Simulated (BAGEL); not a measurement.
# CHF (SMILES [CH]F) at NEVPT2(12,9)/6-31G(d) (density fitting with cc-pvqz-jkfit, spherical functions)

Aim: the energy change on altering one bond length of CHF at NEVPT2(12,9)/6-31G* (density fitting with cc-pvqz-jkfit, spherical functions), from 2 runs. 

Program for the calculation: BAGEL 1.2.2.

## Step 1: The structure to begin with

CHF: 3 atoms, total charge 0, spin state singlet. As SMILES, `[CH]F`. Geometry: relaxed at GFN2-xTB.

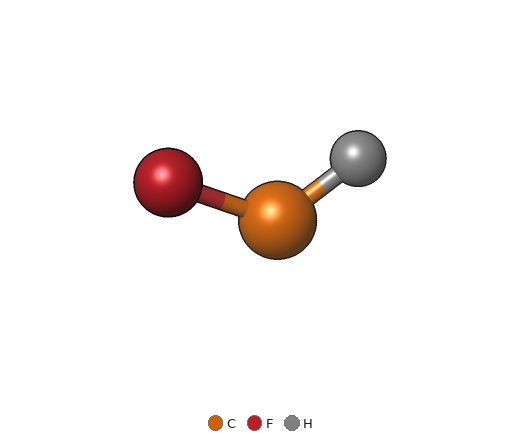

The structure, seen from a chosen angle (carbon orange, fluorine red, hydrogen grey).

## Step 2: The energy at NEVPT2(12,9)/6-31G(d) (density fitting with cc-pvqz-jkfit, spherical functions)

calc.json

```json
{ "bagel" : [

{
  "title" : "molecule",
  "basis" : "6-31gs.json",
  "df_basis" : "cc-pvqz-jkfit",
  "angstrom" : "true",
  "geometry" : [
    { "atom" : "C", "xyz" : [   -0.128130,   -0.359190,   -0.106370 ] },
    { "atom" : "F", "xyz" : [    0.969610,   -0.011280,    0.530170 ] },
    { "atom" : "H", "xyz" : [   -0.841470,    0.370470,   -0.423800 ] }
  ]
},
{
  "title" : "hf"
},
{
  "title" : "nevpt2",
  "nstate" : 1,
  "nact" : 9,
  "nclosed" : 2,
  "maxiter" : 200,
  "natocc" : "true",
  "ncore" : 2
}

]}
```

The basis set 6-31G* is read from a file made from the Basis Set Exchange's data (not shown).

Run with:

```console
$ BAGEL_NUM_THREADS=1 BAGEL calc.json > calc.out
```

Log:

```text
* using 1 threads per process

  ===============================================================
  ===============================================================

  *** Geometry ***

  { "atom" : "C", "xyz" : [     -0.242131,     -0.678771,     -0.201010 ] },
  { "atom" : "F", "xyz" : [      1.832297,     -0.021316,      1.001876 ] },
  { "atom" : "H", "xyz" : [     -1.590148,      0.700087,     -0.800866 ] },

  Number of auxiliary basis functions:      263

  Since a DF basis is specified, we compute 2- and 3-index integrals:
    o Being stored without compression. Storage requirement is 0.002 GB

  Number of basis functions:       30
  Number of electrons      :       16

    * METHOD: MOLECULE                             0.04

  *** RHF ***

  === Nuclear Repulsion ===
    26.9760243135

      * DIIS with orbital gradients will be used.

  === RHF iteration (6-31gs.json) ===
      0       -137.65990281          0.03314514           0.00
      1       -137.70455855          0.02247859           0.00
      2       -137.73356663          0.00229045           0.00
      3       -137.73458001          0.00062963           0.00
      4       -137.73470689          0.00019712           0.00
      5       -137.73471816          0.00003773           0.00
      6       -137.73471843          0.00001192           0.00
      7       -137.73471846          0.00000316           0.00
      8       -137.73471846          0.00000131           0.00
      9       -137.73471846          0.00000042           0.00
     10       -137.73471846          0.00000007           0.00
     11       -137.73471846          0.00000003           0.00
     12       -137.73471846          0.00000001           0.00
    * SCF iteration converged.

    * Permanent dipole moment:
           (    0.332979,    -0.629639,     0.119076) a.u.

    * METHOD: HF                                   0.07

    * freezing 2 orbitals
  ---------------------------
      CASSCF calculation
  ---------------------------

    * nstate   :      1
    * nclosed  :      2
    * nact     :      9
    * nvirt    :     19
  === CASSCF iteration (6-31gs.json) ===

    * Using the second-order algorithm

      0  0      -137.76603455     7.51e-03      0.11

      1  0      -137.81260886     5.94e-03      0.09

      2  0      -137.82027179     2.17e-03      0.09

      3  0      -137.82173586     1.61e-03      0.09

      4  0      -137.82334470     1.72e-03      0.09

      5  0      -137.82610343     1.89e-03      0.09

      6  0      -137.83080531     1.82e-03      0.09

      7  0      -137.83626378     1.50e-03      0.09

      8  0      -137.83873298     1.23e-03      0.09

      9  0      -137.83918238     7.73e-04      0.09

     10  0      -137.83925828     4.32e-04      0.09

     11  0      -137.83927557     2.31e-04      0.09

     12  0      -137.83928024     1.20e-04      0.09

     13  0      -137.83928172     6.27e-05      0.09

     14  0      -137.83928230     3.39e-05      0.09

     15  0      -137.83928259     2.00e-05      0.09

     16  0      -137.83928276     1.33e-05      0.09

     17  0      -137.83928287     9.79e-06      0.09

     18  0      -137.83928294     7.70e-06      0.09

     19  0      -137.83928299     6.22e-06      0.09

     20  0      -137.83928303     5.09e-06      0.09

     21  0      -137.83928305     4.18e-06      0.09

     22  0      -137.83928306     3.43e-06      0.09

     23  0      -137.83928307     2.82e-06      0.09

     24  0      -137.83928308     2.32e-06      0.09

     25  0      -137.83928308     1.91e-06      0.09

     26  0      -137.83928309     1.57e-06      0.09

     27  0      -137.83928309     1.29e-06      0.09

     28  0      -137.83928309     1.06e-06      0.09

     29  0      -137.83928309     8.76e-07      0.09

     30  0      -137.83928309     7.21e-07      0.09

     31  0      -137.83928309     5.93e-07      0.09

     32  0      -137.83928309     4.88e-07      0.09

     33  0      -137.83928309     4.01e-07      0.09

     34  0      -137.83928309     3.30e-07      0.09

     35  0      -137.83928309     2.72e-07      0.09

     36  0      -137.83928309     2.24e-07      0.09

     37  0      -137.83928309     1.84e-07      0.09

     38  0      -137.83928309     1.51e-07      0.09

     39  0      -137.83928309     1.24e-07      0.09

     40  0      -137.83928309     1.02e-07      0.08

     41  0      -137.83928309     8.43e-08      0.09

     42  0      -137.83928309     6.94e-08      0.08

     43  0      -137.83928309     5.71e-08      0.08

     44  0      -137.83928309     4.70e-08      0.08

     45  0      -137.83928309     3.86e-08      0.08

     46  0      -137.83928309     3.18e-08      0.08

     47  0      -137.83928309     2.62e-08      0.09

     48  0      -137.83928309     2.15e-08      0.08

     49  0      -137.83928309     1.77e-08      0.08

     50  0      -137.83928309     1.46e-08      0.08

     51  0      -137.83928309     1.20e-08      0.08

     52  0      -137.83928309     9.86e-09      0.08

    * Second-order optimization converged. *

     guess   0:   closed 111111...            open .........

  === FCI iteration ===

      0  0      -137.73183358     7.21e-03      0.00
      1  0      -137.83223204     2.18e-03      0.00
      2  0      -137.83866090     6.19e-04      0.00
      3  0      -137.83924295     1.43e-04      0.00
      4  0      -137.83927985     4.08e-05      0.00
      5  0      -137.83928284     1.04e-05      0.00
      6  0      -137.83928307     3.14e-06      0.00
      7  0      -137.83928309     9.74e-07      0.00
      8  0      -137.83928309     2.71e-07      0.00
      9  0      -137.83928309     7.48e-08      0.00
     10  0      -137.83928309     1.99e-08      0.00
     11  0      -137.83928309     5.28e-09      0.00
     12  0      -137.83928309     1.18e-09      0.00
     13  0      -137.83928309     2.67e-10      0.00
     14  0 *    -137.83928309     6.91e-11      0.00

     * ci vector, state   0, <S^2> = 0.0000
       222222...    -0.9835984410
       22222.2..     0.0751529854
       2222.2.2.     0.0701516959
       2222baba.    -0.0507291451
       2222abab.    -0.0507291451

  === DF-NEVPT2 calculation ===

    * 3-index integral transformation done
    * assembly done

      NEVPT2 correlation energy:   -0.1416664028      0.02

          (+0)      0.0000000000
          (+0)'     0.0000000000
          (+1)      0.0000000000
          (+1)'     0.0000000000
          (+2)      0.0000000000
          (-1)      0.0000000000
          (-1)'    -0.0523456781
          (-2)     -0.0893207247

      NEVPT2 total energy:       -137.9809494970

    * METHOD: NEVPT2                              27.84

  ===============================================================
```

Wall time 28 s (1 thread of Arm Neoverse V1, shared host); peak memory 1.3 GiB.

## Step 3: The distorted shape, same level

job.json

```json
{ "bagel" : [

{
  "title" : "molecule",
  "basis" : "6-31gs.json",
  "df_basis" : "cc-pvqz-jkfit",
  "angstrom" : true,
  "geometry" : [
    { "atom" : "C", "xyz" : [      -0.021096,      -0.468672,      -0.058741 ] },
    { "atom" : "F", "xyz" : [       1.076644,      -0.120762,       0.577799 ] },
    { "atom" : "H", "xyz" : [      -0.841470,       0.370470,      -0.423800 ] }
  ]
},

{
  "title" : "hf"
},

{
  "title" : "nevpt2",
  "nstate" : 1,
  "nact" : 9,
  "nclosed" : 2,
  "maxiter" : 200,
  "natocc" : true,
  "ncore" : 2
}

]}
```

The basis set 6-31G* is read from a file made from the Basis Set Exchange's data (not shown).

Run with:

```console
$ BAGEL_NUM_THREADS=1 BAGEL job.json > job.out
```

Log:

```text
* using 1 threads per process

  ===============================================================
  ===============================================================

  *** Geometry ***

  { "atom" : "C", "xyz" : [     -0.039866,     -0.885662,     -0.111004 ] },
  { "atom" : "F", "xyz" : [      2.034562,     -0.228207,      1.091882 ] },
  { "atom" : "H", "xyz" : [     -1.590148,      0.700087,     -0.800866 ] },

  Number of auxiliary basis functions:      263

  Since a DF basis is specified, we compute 2- and 3-index integrals:
    o Being stored without compression. Storage requirement is 0.002 GB

  Number of basis functions:       30
  Number of electrons      :       16

    * METHOD: MOLECULE                             0.04

  *** RHF ***

  === Nuclear Repulsion ===
    26.4475063248

      * DIIS with orbital gradients will be used.

  === RHF iteration (6-31gs.json) ===
      0       -137.64837683          0.03386877           0.00
      1       -137.69355325          0.02379704           0.00
      2       -137.72597815          0.00235725           0.00
      3       -137.72721096          0.00071341           0.00
      4       -137.72738096          0.00022038           0.00
      5       -137.72739509          0.00004310           0.00
      6       -137.72739538          0.00001321           0.00
      7       -137.72739542          0.00000368           0.00
      8       -137.72739542          0.00000161           0.00
      9       -137.72739542          0.00000051           0.00
     10       -137.72739542          0.00000009           0.00
     11       -137.72739542          0.00000004           0.00
     12       -137.72739542          0.00000001           0.00
     13       -137.72739542          0.00000000           0.00
    * SCF iteration converged.

    * Permanent dipole moment:
           (    0.262095,    -0.542309,     0.089025) a.u.

    * METHOD: HF                                   0.07

    * freezing 2 orbitals
  ---------------------------
      CASSCF calculation
  ---------------------------

    * nstate   :      1
    * nclosed  :      2
    * nact     :      9
    * nvirt    :     19
  === CASSCF iteration (6-31gs.json) ===

    * Using the second-order algorithm

      0  0      -137.76517730     8.17e-03      0.11

      1  0      -137.81297199     5.76e-03      0.09

      2  0      -137.81961892     2.06e-03      0.10

      3  0      -137.82051990     1.29e-03      0.09

      4  0      -137.82116531     1.20e-03      0.09

      5  0      -137.82198090     1.21e-03      0.09

      6  0      -137.82298215     1.09e-03      0.10

      7  0      -137.82392738     8.56e-04      0.09

      8  0      -137.82456474     6.77e-04      0.09

      9  0      -137.82493441     5.82e-04      0.09

     10  0      -137.82519960     5.29e-04      0.09

     11  0      -137.82548432     5.48e-04      0.09

     12  0      -137.82590260     6.53e-04      0.08

     13  0      -137.82664468     8.29e-04      0.08

     14  0      -137.82805256     1.01e-03      0.09

     15  0      -137.83026646     1.03e-03      0.08

     16  0      -137.83213190     9.17e-04      0.09

     17  0      -137.83276793     6.20e-04      0.08

     18  0      -137.83287431     3.07e-04      0.09

     19  0      -137.83288821     1.41e-04      0.09

     20  0      -137.83289042     6.81e-05      0.09

     21  0      -137.83289097     3.49e-05      0.09

     22  0      -137.83289118     1.93e-05      0.09

     23  0      -137.83289128     1.18e-05      0.08

     24  0      -137.83289134     7.98e-06      0.08

     25  0      -137.83289138     5.88e-06      0.09

     26  0      -137.83289140     4.53e-06      0.08

     27  0      -137.83289141     3.56e-06      0.08

     28  0      -137.83289142     2.83e-06      0.08

     29  0      -137.83289143     2.25e-06      0.08

     30  0      -137.83289143     1.79e-06      0.08

     31  0      -137.83289144     1.43e-06      0.08

     32  0      -137.83289144     1.14e-06      0.08

     33  0      -137.83289144     9.11e-07      0.08

     34  0      -137.83289144     7.26e-07      0.08

     35  0      -137.83289144     5.80e-07      0.08

     36  0      -137.83289144     4.62e-07      0.08

     37  0      -137.83289144     3.69e-07      0.08

     38  0      -137.83289144     2.94e-07      0.09

     39  0      -137.83289144     2.35e-07      0.08

     40  0      -137.83289144     1.87e-07      0.08

     41  0      -137.83289144     1.50e-07      0.08

     42  0      -137.83289144     1.19e-07      0.08

     43  0      -137.83289144     9.52e-08      0.08

     44  0      -137.83289144     7.59e-08      0.08

     45  0      -137.83289144     6.06e-08      0.08

     46  0      -137.83289144     4.84e-08      0.08

     47  0      -137.83289144     3.86e-08      0.08

     48  0      -137.83289144     3.08e-08      0.08

     49  0      -137.83289144     2.46e-08      0.08

     50  0      -137.83289144     1.96e-08      0.08

     51  0      -137.83289144     1.56e-08      0.08

     52  0      -137.83289144     1.25e-08      0.08

     53  0      -137.83289144     9.95e-09      0.08

    * Second-order optimization converged. *

     guess   0:   closed 111111...            open .........

  === FCI iteration ===

      0  0      -137.72433358     7.22e-03      0.00
      1  0      -137.82553542     2.22e-03      0.00
      2  0      -137.83222179     6.39e-04      0.00
      3  0      -137.83284976     1.45e-04      0.00
      4  0      -137.83288807     4.19e-05      0.00
      5  0      -137.83289119     1.01e-05      0.00
      6  0      -137.83289142     3.12e-06      0.00
      7  0      -137.83289144     9.87e-07      0.00
      8  0      -137.83289144     2.70e-07      0.00
      9  0      -137.83289144     7.87e-08      0.00
     10  0      -137.83289144     2.07e-08      0.00
     11  0      -137.83289144     5.11e-09      0.00
     12  0      -137.83289144     1.08e-09      0.00
     13  0      -137.83289144     2.34e-10      0.00
     14  0 *    -137.83289144     5.61e-11      0.00

     * ci vector, state   0, <S^2> = -0.0000
       222222...     0.9832892095
       22222.2..    -0.0753292763
       2222.2.2.    -0.0701476097
       2222abab.     0.0508216942
       2222baba.     0.0508216942

  === DF-NEVPT2 calculation ===

    * 3-index integral transformation done
    * assembly done

      NEVPT2 correlation energy:   -0.1430475827      0.02

          (+0)      0.0000000000
          (+0)'     0.0000000000
          (+1)      0.0000000000
          (+1)'     0.0000000000
          (+2)      0.0000000000
          (-1)      0.0000000000
          (-1)'    -0.0537792269
          (-2)     -0.0892683558

      NEVPT2 total energy:       -137.9759390222

    * METHOD: NEVPT2                              27.28

  ===============================================================
```

Run time: 28 s. Hardware: 1 thread of Arm Neoverse V1, shared host; peak memory 1.3 GiB.

## Step 4: What came out

Level: NEVPT2(12,9)/6-31G* (density fitting with cc-pvqz-jkfit, spherical functions), 2 core orbitals frozen.

| quantity | value |
| --- | --- |
| first shape: total energy | -137.98095 Eh |
| distorted shape: total energy | -137.97594 Eh |
| energy change with the C1–H3 bond stretched from 1.069 to 1.229 Å | 0.136 eV |

In words: With the C1–H3 bond stretched from 1.069 to 1.229 Å the energy rises by 0.14 eV (3.1 kcal/mol). The first shape isn't relaxed at this level, so the change isn't measured from a minimum.
